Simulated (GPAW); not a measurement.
# Work function of 1T-MnI2 monolayer at several levels

How far do functional and basis move the work function of 1T-MnI2 monolayer? Where a layer proves gapped, the work function hangs on where the smearing puts the Fermi level, and the band edges take its place.

Calculated with GPAW 26.7.0; GPAW, PAW setups; layer in a repeated cell with vacuum, relaxation of atoms and in-plane cell, in the first sound run; inputs show where later runs differ.

**1. Set-up**

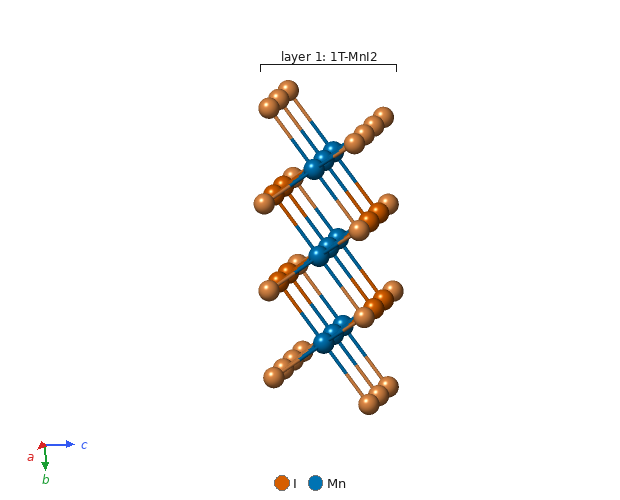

Start, viewed from the side, with the c axis across the page; iodine orange, manganese blue. 2×2×1 cells are drawn. Some periodic images of atoms are drawn too.

The cell holds 3 atoms: 2 I and 1 Mn. Cell: a = 3.798 Å, b = 3.798 Å, c = 21.253 Å, α = 90.0°, β = 90.0°, γ = 120.0°. Vacuum lies along c.

**2. Relaxing the atoms**

Forces are removed first; all later runs use this geometry.

The input, run.py:

```python
import json
import numpy as np
from ase import Atoms
from ase.filters import FrechetCellFilter
from ase.optimize import BFGS
from gpaw import GPAW, PW

slab = Atoms(
    ['I', 'Mn', 'I'],
    positions=[
        [1.89923, 1.09652, 9.00000],
        [0.00000, 0.00000, 10.62672],
        [-0.00000, 2.19304, 12.25344]],
    cell=[[3.79845, 0.0, 0.0], [-1.89923, 3.28956, 0.0], [0.0, 0.0, 21.2534]],
    pbc=[True, True, True],
    magmoms=[0.0, 4.0, 0.0])

slab.calc = GPAW(mode=PW(600), xc='PBE', kpts={'size': (9, 9, 1), 'gamma': True},
                 occupations={'name': 'fermi-dirac', 'width': 0.05}, nbands='160%',
                 convergence={'density': 1e-05}, maxiter=200,
                 symmetry={'tolerance': 1e-3}, txt='slab.txt')
result = {}
# The in-plane cell is free; stress needs a cell that repeats along all three vectors
path = []
opt = BFGS(FrechetCellFilter(slab, mask=[1, 1, 0, 0, 0, 1]), maxstep=0.2)
opt.attach(lambda: path.append((slab.get_potential_energy(), slab.positions.tolist(), slab.get_forces().tolist())))
result['relaxed'] = bool(opt.run(fmax=0.02, steps=45))
result['path'] = path
result['cell'] = slab.cell.tolist()
print('in-plane lattice', slab.cell.cellpar().round(4)[[0, 1, 5]])
energy = slab.get_potential_energy()
fermi = slab.calc.get_fermi_level()
v = slab.calc.get_electrostatic_potential().mean((0, 1)) - fermi
n = slab.calc.get_pseudo_density().mean((0, 1))
L = slab.cell[2, 2]
z = np.arange(len(v)) * L / len(v)
low, high = slab.positions[:, 2].min(), slab.positions[:, 2].max()
below, above = np.interp([low - 6.8, high + 6.8], z, v)
slopes = [np.interp(x, z, np.gradient(v, z)) for x in (low - 6.8, high + 6.8)]
eps = np.array([[slab.calc.get_eigenvalues(k, s) for k in range(len(slab.calc.get_ibz_k_points()))]
                for s in range(slab.calc.get_number_of_spins())]) - fermi
top, bottom = eps[eps < 0].max(), eps[eps > 0].min()
dipole = slab.get_dipole_moment()[2]
print(f'energy {energy:.4f} eV, Fermi level {fermi:.4f} eV, dipole {dipole:.5f} e A')
print(f'potential 6.8 A off the faces, from the Fermi level: lower {below:.4f} eV, upper {above:.4f} eV')
print(f'slope of the potential there: lower {slopes[0]:.5f}, upper {slopes[1]:.5f} eV/A')
print(f'nearest levels on the mesh: {top:.4f} and {bottom:.4f} eV')
print('magnetic moment', round(slab.get_magnetic_moment(), 3))
result.update(energy=energy, fermi=fermi, dipole=dipole, below=below, above=above, slopes=slopes, edges=[top, bottom],
              z=z.tolist(), v=v.tolist(), n=n.tolist(), positions=slab.positions.tolist(),
              forces=slab.get_forces(apply_constraint=False).tolist(), moments=slab.get_magnetic_moments().tolist())
json.dump(result, open('result.json', 'w'))
```

On the command line:

```
> OMP_NUM_THREADS=1 OPENBLAS_NUM_THREADS=1 python run.py
```

What it wrote:

```text
Step          Energy          fmax
BFGS:    0      -13.401963        1.993718
BFGS:    1      -13.544411        1.693580
BFGS:    2      -13.897393        0.392108
BFGS:    3      -13.911004        0.218784
BFGS:    4      -13.915048        0.260235
BFGS:    5      -13.920621        0.274861
BFGS:    6      -13.930262        0.238655
BFGS:    7      -13.938967        0.133013
BFGS:    8      -13.942410        0.048568
BFGS:    9      -13.942815        0.009474
in-plane lattice [  4.1662   4.1662 120.    ]
energy -13.9428 eV, Fermi level -2.0101 eV, dipole 0.00063 e A
potential 6.8 A off the faces, from the Fermi level: lower 4.8868 eV, upper 4.8856 eV
slope of the potential there: lower 0.00025, upper 0.00030 eV/A
nearest levels on the mesh: -0.5895 and 0.6176 eV
magnetic moment 5.0
```

Run time: 17 min. Hardware: 1 thread of INTEL XEON PLATINUM 8581C at 2.10GHz (Emerald Rapids), shared host; peak memory 0.64 GiB.

Numbers from this step:

```
dipole along the normal                    : 6.28e-4 e·Å
levels nearest the Fermi level on the mesh : -0.5895, 0.6176 eV from the Fermi level
site moments                               : 0.08030, 4.278, 0.08030 μB
sum of the site moments                    : 4.438 μB
```

Electrostatic potential energy of an electron (without an applied field's), less the Fermi level, planar mean against z:

| z (Å) | electrostatic potential energy of an electron (without an applied field's), less the Fermi level, planar mean (eV) |
| --- | --- |
| 0 | 4.89 |
| 2 | 4.89 |
| 4 | 4.89 |
| 6 | 4.88 |
| 8 | 1.95 |
| 10 | -2.64 |
| 12 | -11.4 |
| 14 | 4.55 |
| 16 | 4.88 |
| 18 | 4.89 |
| 20 | 4.89 |

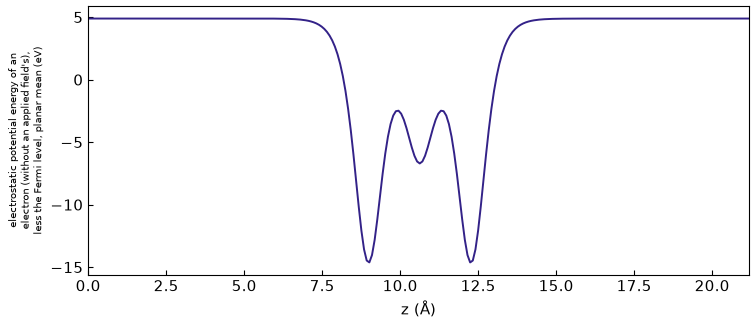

Electrostatic potential energy of an electron (without an applied field's), less the Fermi level, planar mean, plotted against z.

The pseudo valence density, planar mean oscillates, so the rows of the table below give means over windows of 2 Å about each position, cut where the curve ends. Its maxima inside the range that stand out by 2 % of the span (Å: e/Å³): 8.5: 0.257, 9.5: 0.298, 10.7: 1.17, 11.7: 0.298, 12.8: 0.257. Its minima: 9.0: 0.132, 9.9: 0.266, 11.4: 0.266, 12.2: 0.132.

Table of pseudo valence density, planar mean by z; means over each step:

| z (Å) | pseudo valence density, planar mean (e/Å³) |
| --- | --- |
| 4 | 3.7e-6 |
| 6 | 0.00132 |
| 8 | 0.120 |
| 10 | 0.538 |
| 12 | 0.261 |
| 14 | 0.0449 |
| 16 | 1.5e-4 |
| 18 | 0 |

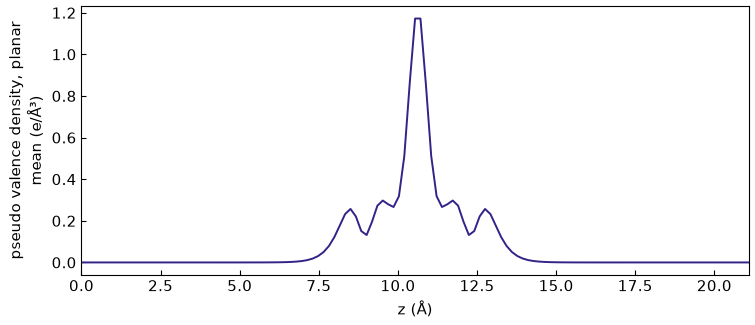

Pseudo valence density, planar mean, plotted against z.

Site moment by atom:

| atom | site moment (μB) |
| --- | --- |
| I1 | 0.08 |
| Mn2 | 4.28 |
| I3 | 0.08 |

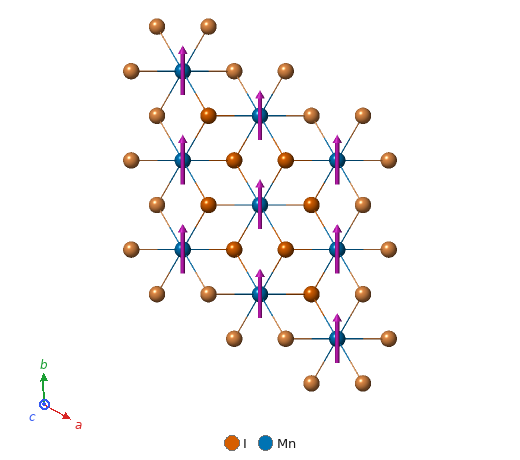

Site moment as arrows, the longest 4.28 μB. Up and down stand for the sign. Arrows give size and sign along the axis of quantisation, drawn up and down the page. 2×2×1 cells are drawn. Some periodic images of atoms are drawn too.

The relaxation lowered the energy of the cell by 0.543 eV (energies extrapolated to zero smearing; the optimiser's log prints free energies). The largest force left on a free atom is 6.3e-4 eV/Å.

**3. Plane waves, PBE**

The work function is the vacuum plateau of the electrostatic potential less the Fermi level; a dipole layer lets the two faces have plateaus of their own.

This step: GPAW, PAW setups; slab in vacuum (GPAW 26.7.0).

The cell differs from the one that the last finished run ended in (c 21.253 → 21.302 Å).

run.py: that of step 2 with these lines changed.

```diff
@@ -3,4 +3,2 @@
 from ase import Atoms
-from ase.filters import FrechetCellFilter
-from ase.optimize import BFGS
 from gpaw import GPAW, PW
@@ -10,22 +8,15 @@
     positions=[
-        [1.89923, 1.09652, 9.00000],
-        [0.00000, 0.00000, 10.62672],
-        [-0.00000, 2.19304, 12.25344]],
-    cell=[[3.79845, 0.0, 0.0], [-1.89923, 3.28956, 0.0], [0.0, 0.0, 21.2534]],
-    pbc=[True, True, True],
+        [2.08311, 1.20268, 9.00000],
+        [-0.00000, 0.00000, 10.65107],
+        [0.00000, 2.40536, 12.30215]],
+    cell=[[4.1662, 0.0, 0.0], [-2.08311, 3.60804, 0.0], [0.0, 0.0, 21.3021]],
+    pbc=[True, True, False],
     magmoms=[0.0, 4.0, 0.0])
 
-slab.calc = GPAW(mode=PW(600), xc='PBE', kpts={'size': (9, 9, 1), 'gamma': True},
+slab.calc = GPAW(mode=PW(400), xc='PBE', kpts={'size': (9, 9, 1), 'gamma': True},
                  occupations={'name': 'fermi-dirac', 'width': 0.05}, nbands='160%',
                  convergence={'density': 1e-05}, maxiter=200,
+                 poissonsolver={'dipolelayer': 'xy'},
                  symmetry={'tolerance': 1e-3}, txt='slab.txt')
 result = {}
-# The in-plane cell is free; stress needs a cell that repeats along all three vectors
-path = []
-opt = BFGS(FrechetCellFilter(slab, mask=[1, 1, 0, 0, 0, 1]), maxstep=0.2)
-opt.attach(lambda: path.append((slab.get_potential_energy(), slab.positions.tolist(), slab.get_forces().tolist())))
-result['relaxed'] = bool(opt.run(fmax=0.02, steps=45))
-result['path'] = path
-result['cell'] = slab.cell.tolist()
-print('in-plane lattice', slab.cell.cellpar().round(4)[[0, 1, 5]])
 energy = slab.get_potential_energy()
```

What it wrote:

```text
energy -13.9275 eV, Fermi level -2.0162 eV, dipole 0.00070 e A
potential 6.8 A off the faces, from the Fermi level: lower 4.8893 eV, upper 4.8823 eV
slope of the potential there: lower -0.00003, upper 0.00003 eV/A
nearest levels on the mesh: -0.5888 and 0.6168 eV
magnetic moment 5.0
```

The job ended after 57 s (1 thread; peak memory 0.31 GiB).

Numbers from this step:

| Quantity | Value |
| --- | --- |
| dipole along the normal | 7.05e-4 e·Å |
| levels nearest the Fermi level on the mesh | -0.5888, 0.6168 eV from the Fermi level |
| upper work function | 4.882 eV |
| lower work function | 4.889 eV |
| site moments | 0.08022, 4.277, 0.08022 μB |
| upper ionisation energy | 5.471 eV |
| sum of the site moments | 4.437 μB |

Electrostatic potential energy of an electron (without an applied field's), less the Fermi level, planar mean against z:

| z (Å) | electrostatic potential energy of an electron (without an applied field's), less the Fermi level, planar mean (eV) |
| --- | --- |
| 0 | 4.89 |
| 2 | 4.89 |
| 4 | 4.89 |
| 6 | 4.88 |
| 8 | 2.14 |
| 10 | -2.56 |
| 12 | -10.9 |
| 14 | 4.52 |
| 16 | 4.88 |
| 18 | 4.88 |
| 20 | 4.88 |

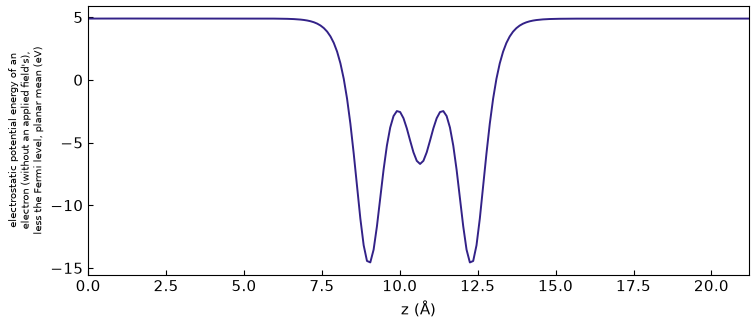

Electrostatic potential energy of an electron (without an applied field's), less the Fermi level, planar mean, plotted against z.

The pseudo valence density, planar mean oscillates, so the rows of the table below give means over windows of 1 Å about each position, cut where the curve ends. Its maxima inside the range that stand out by 2 % of the span (Å: e/Å³): 8.5: 0.257, 9.6: 0.296, 10.7: 1.22, 11.7: 0.296, 12.8: 0.257. Its minima: 8.9: 0.131, 9.8: 0.269, 11.5: 0.269, 12.4: 0.131.

The pseudo valence density, planar mean by z; means over each step:

| z (Å) | pseudo valence density, planar mean (e/Å³) |
| --- | --- |
| 5 | 2.8e-5 |
| 6 | 5.5e-4 |
| 7 | 0.0105 |
| 8 | 0.130 |
| 9 | 0.206 |
| 10 | 0.453 |
| 11 | 0.696 |
| 12 | 0.226 |
| 13 | 0.181 |
| 14 | 0.0252 |
| 15 | 0.00130 |
| 16 | 7.0e-5 |

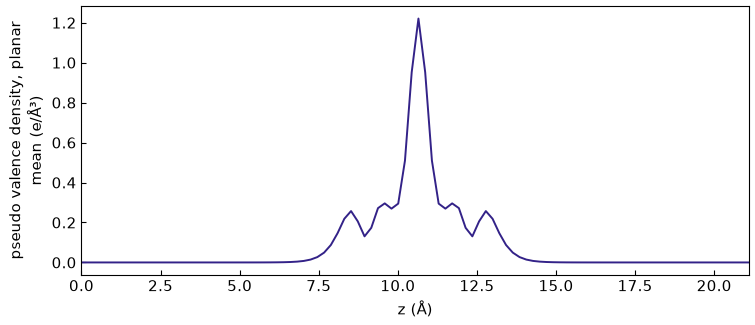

Pseudo valence density, planar mean, plotted against z.

The layer is gapped, so the Fermi level lies somewhere inside the gap, set by smearing and numerics, and these work functions are no property of the material; the band edges below the vacuum level are. The potential is flat to 3.2e-5 eV/Å where it is read, so the vacuum is wide enough.

**4. Self-consistent run: xc = "revPBE"**

The same geometry under revPBE, to see how far the functional moves the levels against the vacuum.

run.py: that of step 3 with these lines changed.

```diff
@@ -15,3 +15,3 @@
 
-slab.calc = GPAW(mode=PW(400), xc='PBE', kpts={'size': (9, 9, 1), 'gamma': True},
+slab.calc = GPAW(mode=PW(400), xc='revPBE', kpts={'size': (9, 9, 1), 'gamma': True},
                  occupations={'name': 'fermi-dirac', 'width': 0.05}, nbands='160%',
```

What it wrote:

```text
energy -13.3096 eV, Fermi level -1.9063 eV, dipole 0.00070 e A
potential 6.8 A off the faces, from the Fermi level: lower 4.7772 eV, upper 4.7703 eV
slope of the potential there: lower -0.00003, upper 0.00003 eV/A
nearest levels on the mesh: -0.6433 and 0.6706 eV
magnetic moment 5.0
```

It took 56 s on 1 thread; peak memory 0.3 GiB.

This step gave:

```
dipole along the normal                    : 7.03e-4 e·Å
levels nearest the Fermi level on the mesh : -0.6433, 0.6706 eV from the Fermi level
upper work function                        : 4.770 eV
lower work function                        : 4.777 eV
site moments                               : 0.07628, 4.295, 0.07628 μB
upper ionisation energy                    : 5.414 eV
sum of the site moments                    : 4.447 μB
```

The electrostatic potential energy of an electron (without an applied field's), less the Fermi level, planar mean by z:

| z (Å) | electrostatic potential energy of an electron (without an applied field's), less the Fermi level, planar mean (eV) |
| --- | --- |
| 0 | 4.77 |
| 1 | 4.78 |
| 2 | 4.78 |
| 3 | 4.78 |
| 4 | 4.78 |
| 5 | 4.78 |
| 6 | 4.77 |
| 7 | 4.63 |
| 8 | 2.05 |
| 9 | -14.6 |
| 10 | -2.68 |
| 11 | -4.70 |
| 12 | -11.0 |
| 13 | -1.52 |
| 14 | 4.42 |
| 15 | 4.75 |
| 16 | 4.77 |
| 17 | 4.77 |
| 18 | 4.77 |
| 19 | 4.77 |
| 20 | 4.77 |
| 21 | 4.77 |

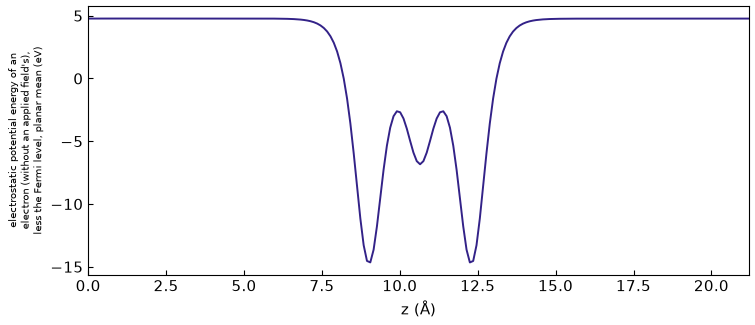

Electrostatic potential energy of an electron (without an applied field's), less the Fermi level, planar mean, plotted against z.

The pseudo valence density, planar mean oscillates, so the rows of the table below give means over windows of 2 Å about each position, cut where the curve ends. Its maxima inside the range that stand out by 2 % of the span (Å: e/Å³): 8.5: 0.257, 9.6: 0.296, 10.7: 1.22, 11.7: 0.296, 12.8: 0.257. Its minima: 8.9: 0.131, 9.8: 0.269, 11.5: 0.269, 12.4: 0.131.

The pseudo valence density, planar mean by z; means over each step:

| z (Å) | pseudo valence density, planar mean (e/Å³) |
| --- | --- |
| 4 | 3.7e-6 |
| 6 | 0.00122 |
| 8 | 0.119 |
| 10 | 0.528 |
| 12 | 0.270 |
| 14 | 0.0472 |
| 16 | 1.6e-4 |
| 18 | 0 |

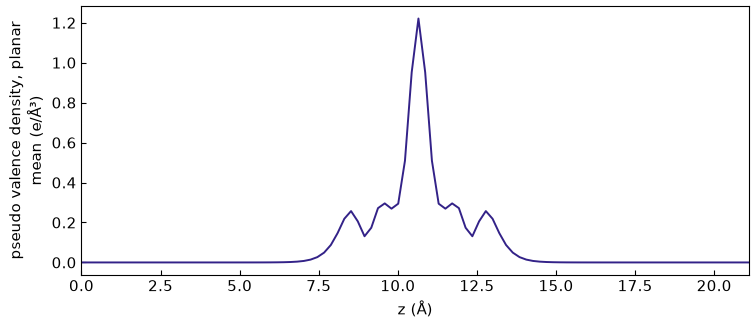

Pseudo valence density, planar mean, plotted against z.

Force by atom:

| atom | x (eV/Å) | y (eV/Å) | z (eV/Å) | size |
| --- | --- | --- | --- | --- |
| I1 | 0.000 | 0.000 | -0.153 | 0.153 |
| Mn2 | 0.000 | 0.000 | 0.000 | 0.000 |
| I3 | 0.000 | 0.000 | 0.153 | 0.153 |

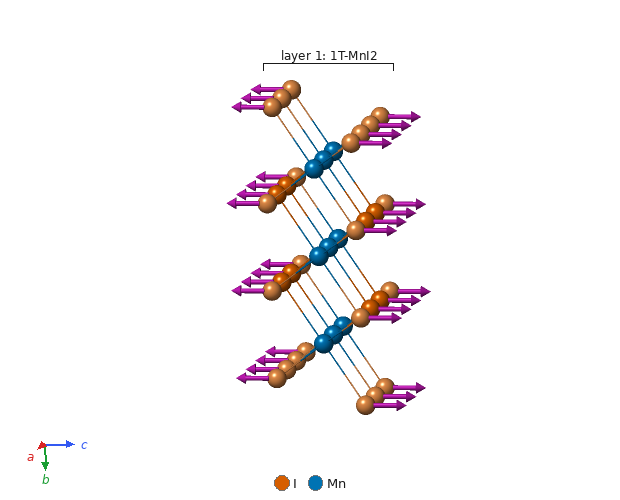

Force as arrows, the longest 0.153 eV/Å. 2×2×1 cells are drawn. Some periodic images of atoms are drawn too.

The highest filled level lies 0.643 eV under the Fermi level, so the ionisation energy from the upper face is 4.770 + 0.643 = 5.414 eV, against 5.471 eV in the base run.

**5. Self-consistent run: xc = "LDA"**

The same geometry under LDA, to see how far the functional moves the levels against the vacuum.

run.py: that of step 4 with these lines changed.

```diff
@@ -15,3 +15,3 @@
 
-slab.calc = GPAW(mode=PW(400), xc='revPBE', kpts={'size': (9, 9, 1), 'gamma': True},
+slab.calc = GPAW(mode=PW(400), xc='LDA', kpts={'size': (9, 9, 1), 'gamma': True},
                  occupations={'name': 'fermi-dirac', 'width': 0.05}, nbands='160%',
```

What it wrote:

```text
energy -15.1027 eV, Fermi level -2.3671 eV, dipole 0.00071 e A
potential 6.8 A off the faces, from the Fermi level: lower 5.2219 eV, upper 5.2149 eV
slope of the potential there: lower -0.00003, upper 0.00003 eV/A
nearest levels on the mesh: -0.4355 and 0.4663 eV
magnetic moment 5.0
```

Wall time 54 s (1 thread); peak memory 0.29 GiB.

Numbers from this step:

- dipole along the normal: 7.11e-4 e·Å
- levels nearest the Fermi level on the mesh: -0.4355, 0.4663 eV from the Fermi level
- upper work function: 5.215 eV
- lower work function: 5.222 eV
- site moments: 0.08621, 4.233, 0.08621 μB
- upper ionisation energy: 5.650 eV
- sum of the site moments: 4.405 μB

The electrostatic potential energy of an electron (without an applied field's), less the Fermi level, planar mean by z:

| z (Å) | electrostatic potential energy of an electron (without an applied field's), less the Fermi level, planar mean (eV) |
| --- | --- |
| 0 | 5.22 |
| 2 | 5.22 |
| 4 | 5.22 |
| 6 | 5.21 |
| 8 | 2.49 |
| 10 | -2.12 |
| 12 | -10.5 |
| 14 | 4.86 |
| 16 | 5.21 |
| 18 | 5.21 |
| 20 | 5.21 |

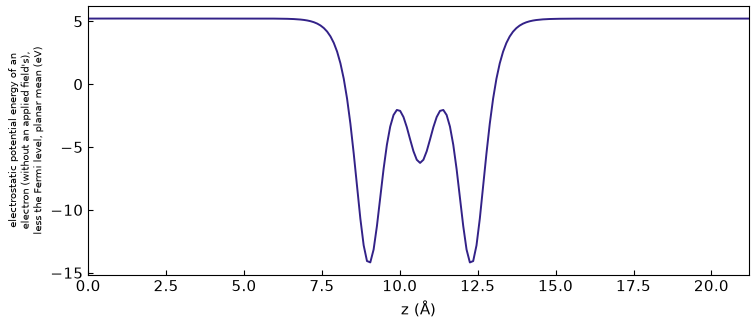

Electrostatic potential energy of an electron (without an applied field's), less the Fermi level, planar mean, plotted against z.

The highest filled level lies 0.435 eV under the Fermi level, so the ionisation energy from the upper face is 5.215 + 0.435 = 5.650 eV, against 5.471 eV in the base run.

(Continued in part 2 of 2.)

[Logs are printed without paths, hosts, clocks, repeated set-up lines and the standing remarks that a program may print on its own settings, such as how far it seeks lower states.]

[Hosts, paths, dates, database ids (printed as entryN), source tags and the programs' standing remarks are cut or masked in the printed files.]
